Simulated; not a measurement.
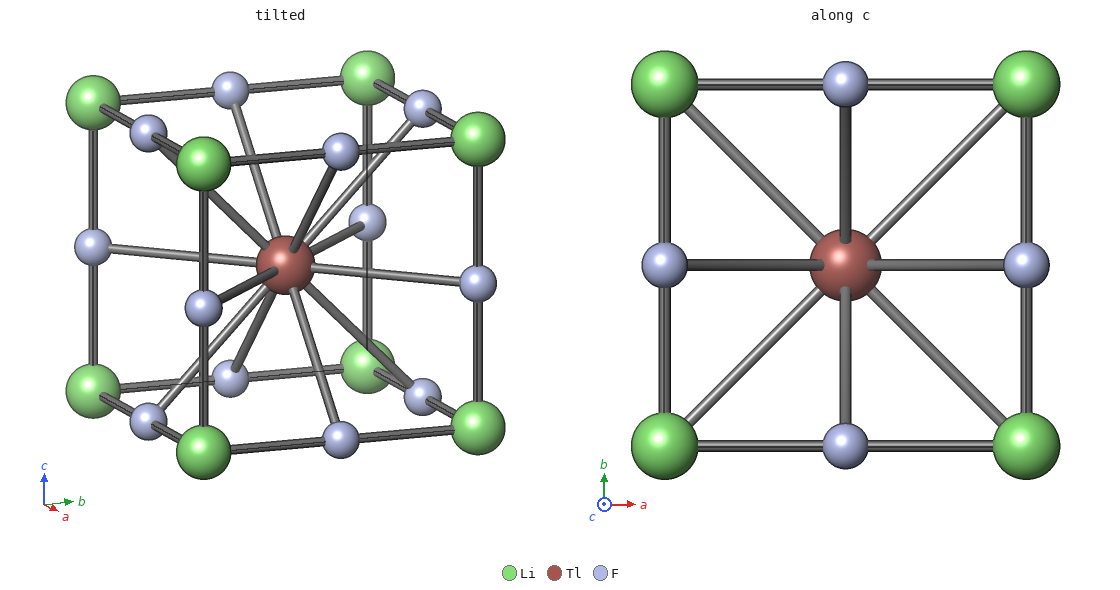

Drawn in the ball-and-stick manner and seen slightly off an axis and along the c axis. The edges of the conventional unit cell are marked.

LiTlF3, cubic perovskite, space group Pm-3m (No. 221), a = 3.889 Å, b = 3.889 Å, c = 3.889 Å, α = 90.00°, β = 90.00°, γ = 90.00°. It goes back to a structure type filled with these elements by a generator (whether the compound takes this form wasn't checked). Earlier steps of the study may have refined or changed the cell and positions. It was run through an electronic-structure code as a DFT input.

This one geometry was computed with an electronic-structure code (DFT, plane waves, PAW) at three levels of theory: PBEsol, r2SCAN and PBE.

Which level gives the highest pressure at this volume, and what does that say about its equilibrium volume?

Highest: PBE (0.0 GPa), which points to the largest equilibrium volume. Lowest, with the smallest volume: PBEsol (-4.7 GPa) and r2SCAN (-4.9 GPa). Levels within 0.5 GPa of each other can't be told apart.

How does the band gap change with the level of theory?

All levels give a metal.

Collect the results in a table.

| level | cutoff (eV) | k-mesh of the run's cell | gap (eV) | pressure (GPa) |
| --- | --- | --- | --- | --- |
| PBEsol | 420 | 10×10×10 | metal | -4.7 |
| r2SCAN | 500 | 10×10×10 | metal | -4.9 |
| PBE | 420 | 10×10×10 | metal | 0.0 |

Gaps are taken on the k-mesh, the band path or extra points of each run.

Wall-clock times with 5 atoms in the input: PBE single point, 52 s; PBEsol single point, 53 s; r2SCAN single point, 83 s. They ran on one thread of Arm Neoverse N1. Launch command: `dft run input.yaml --threads 1 --pin off --max-ram 2048MiB --backend cpu --events-out ev --progress --plain --runs-dir out`. This isn't a like-for-like benchmark. The hosts were shared, so the times are rough. The program was a development build.
